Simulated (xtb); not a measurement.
# Run report: C₃H₉Ge, geometry relaxation (part 1 of 3)

C₃H₉Ge, multiplicity 2, SMILES CC[CH2][GeH2], computed with GFN1-xTB (xtb 6.7.1).

The geometry comes from this level: GFN2-xTB.

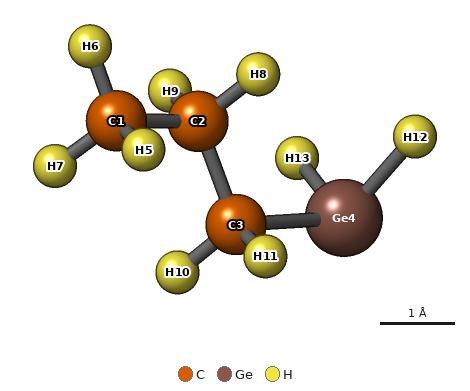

*The starting structure (ball-and-stick view, seen at a tilt; atoms are numbered from 1 in the order of the input). Sticks mark near contacts.*

Bond lengths as drawn: C–C 1.52 to 1.53 Å, C–Ge 2.03 Å, C–H 1.09 Å and Ge–H 1.56 to 1.57 Å.

**Input (input.xyz)**
```
13

C     -0.99521000     1.27961000    -0.81078000
C     -0.41899000     0.26978000     0.17907000
C      0.77658000    -0.45733000    -0.40699000
Ge     1.46803000    -1.77288000     0.97212000
H     -1.32036000     0.77867000    -1.72041000
H     -1.84994000     1.79126000    -0.37388000
H     -0.24631000     2.02259000    -1.07695000
H     -1.19259000    -0.45386000     0.44948000
H     -0.12005000     0.78949000     1.09311000
H      1.56992000     0.24444000    -0.66394000
H      0.49791000    -0.99428000    -1.31409000
H      0.19734000    -2.57966000     1.40141000
H      1.63366000    -0.91785000     2.27184000
```

Launched with:
```bash
xtb input.xyz --gfn 1 -o vtight -c 0 -u 1 > input.out 2> xtb.err
```

**What the program printed**
```
* xtb version 6.7.1
   ID    Z sym.   atoms
    1    6 C      1-3
    2   32 Ge     4
    3    1 H      5-13

           -------------------------------------------------
          |                Calculation Setup                |
           -------------------------------------------------

          program call               : xtb input.xyz --gfn 1 -o vtight -c 0 -u 1
          coordinate file            : input.xyz
          omp threads                :                     1

           -------------------------------------------------
          |                 G F N 1 - x T B                 |
           -------------------------------------------------

      * Hamiltonian:
        H0-scaling (s, p, d)           1.850000    2.250000    2.000000
        zeta-weighting                 0.000000
      * Dispersion:
        s8                             2.400000
        a1                             0.630000
        a2                             5.000000
        s9                             0.000000
      * Repulsion:
        kExp                           1.500000
        rExp                           1.000000
      * Coulomb:
        alpha                          2.000000
        third order                    atomic
        anisotropic                    false
      * Halogen bond correction:
        rad-scale                      1.300000
        damping                        0.440000

          ...................................................
          :                      SETUP                      :
          :.................................................:
          :  # basis functions                  40          :
          :  # atomic orbitals                  39          :
          :  # shells                           27          :
          :  # electrons                        25          :
          :  # halogen bonds                     0          :
          :  max. iterations                   250          :
          :  Hamiltonian                  GFN1-xTB          :
          :  restarted?                      false          :
          :  GBSA solvation                  false          :
          :  PC potential                    false          :
          :  electronic temp.          300.0000000     K    :
          :  accuracy                    1.0000000          :
          :  -> integral cutoff          0.2500000E+02      :
          :  -> integral neglect         0.1000000E-07      :
          :  -> SCF convergence          0.1000000E-05 Eh   :
          :  -> wf. convergence          0.2000000E-04 e    :
          :  Broyden damping             0.4000000          :
          :  net charge                          0          :
          :  unpaired electrons                  1          :
          ...................................................

 iter      E             dE          RMSdq      gap      omega  full diag
   1    -12.8854216 -0.128854E+02  0.696E+00    4.78       0.0  T
   2    -12.9443795 -0.589579E-01  0.411E+00    3.78       1.0  T
   3    -12.9261194  0.182601E-01  0.139E+00    4.33       1.0  T
   4    -12.9489920 -0.228727E-01  0.275E-01    3.73       1.0  T
   5    -12.9511675 -0.217549E-02  0.529E-02    3.90       1.0  T
   6    -12.9511778 -0.102657E-04  0.180E-02    3.90       1.5  T
   7    -12.9511783 -0.470937E-06  0.312E-03    3.90       8.9  T
   8    -12.9511783 -0.588865E-07  0.804E-04    3.90      34.5  T
   9    -12.9511783 -0.155377E-08  0.331E-04    3.90      83.8  T
  10    -12.9511783 -0.107917E-08  0.629E-05    3.90     440.6  T
  11    -12.9511783 -0.432667E-10  0.526E-06    3.90    5271.3  T

   *** convergence criteria satisfied after 11 iterations ***

         #    Occupation            Energy/Eh            Energy/eV
      -------------------------------------------------------------
         1        2.0000           -0.6603752             -17.9697
       ...           ...                  ...                  ...
         7        2.0000           -0.5164057             -14.0521
         8        2.0000           -0.5142234             -13.9927
         9        2.0000           -0.4865540             -13.2398
        10        2.0000           -0.4797931             -13.0558
        11        2.0000           -0.4621357             -12.5754
        12        2.0000           -0.4431873             -12.0597
        13        1.0000           -0.3689270             -10.0390 (HOMO)
        14                         -0.2255147              -6.1366 (LUMO)
        15                         -0.2028089              -5.5187
        16                         -0.1910107              -5.1977
        17                         -0.1809238              -4.9232
        18                         -0.1719379              -4.6787
       ...                                ...                  ...
        39                          0.4946886              13.4612
      -------------------------------------------------------------
                  HL-Gap            0.1434123 Eh            3.9024 eV
             Fermi-level           -0.3516390 Eh           -9.5686 eV

 SCC (total)                   0 d,  0 h,  0 min,  0.012 sec
 SCC setup                      ...        0 min,  0.000 sec (  0.866%)
 Dispersion                     ...        0 min,  0.000 sec (  0.492%)
 classical contributions        ...        0 min,  0.000 sec (  0.166%)
 integral evaluation            ...        0 min,  0.003 sec ( 23.537%)
 iterations                     ...        0 min,  0.003 sec ( 27.842%)
 molecular gradient             ...        0 min,  0.005 sec ( 45.194%)
 printout                       ...        0 min,  0.000 sec (  1.819%)

         :::::::::::::::::::::::::::::::::::::::::::::::::::::
         ::                     SUMMARY                     ::
         :::::::::::::::::::::::::::::::::::::::::::::::::::::
         :: total energy             -12.799498136089 Eh    ::
         :: gradient norm              0.026435000647 Eh/a0 ::
         :: HOMO-LUMO gap              3.902447428700 eV    ::
         ::.................................................::
         :: SCC energy               -12.951178335588 Eh    ::
         :: -> electrostatic           0.012731311619 Eh    ::
         :: repulsion energy           0.155866632896 Eh    ::
         :: dispersion energy         -0.004186433397 Eh    ::
         :: halogen bond corr.         0.000000000000 Eh    ::
         :: add. restraining           0.000000000000 Eh    ::
         :: total charge              -0.000000000000 e     ::
         :::::::::::::::::::::::::::::::::::::::::::::::::::::

      -----------------------------------------------------------
     |                   =====================                   |
     |                        A N C O P T                        |
     |                   =====================                   |
     |               Approximate Normal Coordinate               |
     |                Rational Function Optimizer                |
      -----------------------------------------------------------
      -----------------------------------------------------------
     |                   =====================                   |
     |                        A N C O P T                        |
     |                   =====================                   |
     |               Approximate Normal Coordinate               |
     |                Rational Function Optimizer                |
      -----------------------------------------------------------

          ...................................................
          :                      SETUP                      :
          :.................................................:
          :   optimization level         verytight          :
          :   max. optcycles                   260          :
          :   ANC micro-cycles                  20          :
          :   degrees of freedom                33          :
          :.................................................:
          :   RF solver                   davidson          :
          :   write xtbopt.log                true          :
          :   linear?                        false          :
          :   energy convergence         0.1000000E-06 Eh   :
          :   grad. convergence          0.2000000E-03 Eh/α :
          :   maxmium RF displ.          1.0000000          :
          :   Hlow (freq-cutoff)         0.1000000E-01      :
          :   Hmax (freq-cutoff)         5.0000000          :
          :   S6 in model hess.         20.0000000          :
          ...................................................

generating ANC from exact Hessian ...
Using Lindh-Hessian (1995)
 Shifting diagonal of input Hessian by    8.8470576496014995E-003
 Lowest  eigenvalues of input Hessian
    0.000000    0.000000    0.000000    0.000000    0.000000    0.000000
    0.010000    0.010988    0.011206    0.014867    0.014983    0.018730
    0.019464    0.025104    0.035929    0.047584    0.058787    0.061474
 Highest eigenvalues
    1.018673    1.094712    1.110748    1.180323    1.203459    1.243460

........................................................................
.............................. CYCLE    1 ..............................
........................................................................

 iter      E             dE          RMSdq      gap      omega  full diag
   1    -12.9511783 -0.129512E+02  0.132E-06    3.90       0.0  T
   2    -12.9511783 -0.532907E-14  0.753E-07    3.90   36816.0  T
   3    -12.9511783 -0.301981E-13  0.448E-07    3.90   61906.1  T
     SCC iter.                  ...        0 min,  0.001 sec
     gradient                   ...        0 min,  0.008 sec
 * total energy  :   -12.7994981 Eh     change       -0.4920508E-12 Eh
   gradient norm :     0.0264348 Eh/α   predicted     0.0000000E+00 (-100.00%)
   displ. norm   :     0.2258696 α      lambda       -0.3204217E-02
   maximum displ.:     0.1351369 α      in ANC's #7, #3, #8, ...

........................................................................
.............................. CYCLE    2 ..............................
........................................................................

 iter      E             dE          RMSdq      gap      omega  full diag
   1    -12.9522926 -0.129523E+02  0.181E-01    3.76       0.0  T
   2    -12.9523989 -0.106290E-03  0.102E-01    3.68       1.0  T
   3    -12.9523884  0.104582E-04  0.433E-02    3.72       1.0  T
   4    -12.9524400 -0.516113E-04  0.841E-03    3.69       3.3  T
   5    -12.9524401 -0.642789E-07  0.216E-03    3.69      12.9  T
   6    -12.9524401 -0.102253E-07  0.486E-04    3.69      57.1  T
   7    -12.9524401 -0.130180E-08  0.101E-04    3.69     275.8  T
   8    -12.9524401 -0.705658E-10  0.105E-05    3.69    2639.5  T
     SCC iter.                  ...        0 min,  0.004 sec
     gradient                   ...        0 min,  0.010 sec
 * total energy  :   -12.8004288 Eh     change       -0.9306154E-03 Eh
   gradient norm :     0.0129404 Eh/α   predicted    -0.1683843E-02 (  80.94%)
   displ. norm   :     0.1955797 α      lambda       -0.1883239E-02
   maximum displ.:     0.1293817 α      in ANC's #7, #8, #5, ...

........................................................................
.............................. CYCLE    3 ..............................
........................................................................

 iter      E             dE          RMSdq      gap      omega  full diag
   1    -12.9543560 -0.129544E+02  0.531E-02    3.82       0.0  T
   2    -12.9543935 -0.374705E-04  0.364E-02    3.77       1.0  T
   3    -12.9544088 -0.153802E-04  0.151E-02    3.79       1.8  T
   4    -12.9544093 -0.457732E-06  0.258E-03    3.78      10.7  T
   5    -12.9544093 -0.563805E-08  0.799E-04    3.78      34.7  T
   6    -12.9544093 -0.684802E-09  0.203E-04    3.78     136.8  T
   7    -12.9544093 -0.951417E-11  0.380E-05    3.78     730.3  T
   8    -12.9544093 -0.937028E-11  0.507E-06    3.78    5472.5  T
     SCC iter.                  ...        0 min,  0.003 sec
     gradient                   ...        0 min,  0.009 sec
 * total energy  :   -12.8010711 Eh     change       -0.6423254E-03 Eh
   gradient norm :     0.0076122 Eh/α   predicted    -0.9776383E-03 (  52.20%)
   displ. norm   :     0.0629795 α      lambda       -0.3060027E-03
   maximum displ.:     0.0386411 α      in ANC's #3, #23, #7, ...
```

Run time: the xtb run behind this (13 atoms in its input) needed 0.2 s of wall time on one thread of Intel Xeon at 2.7 GHz. The host was shared with other jobs.
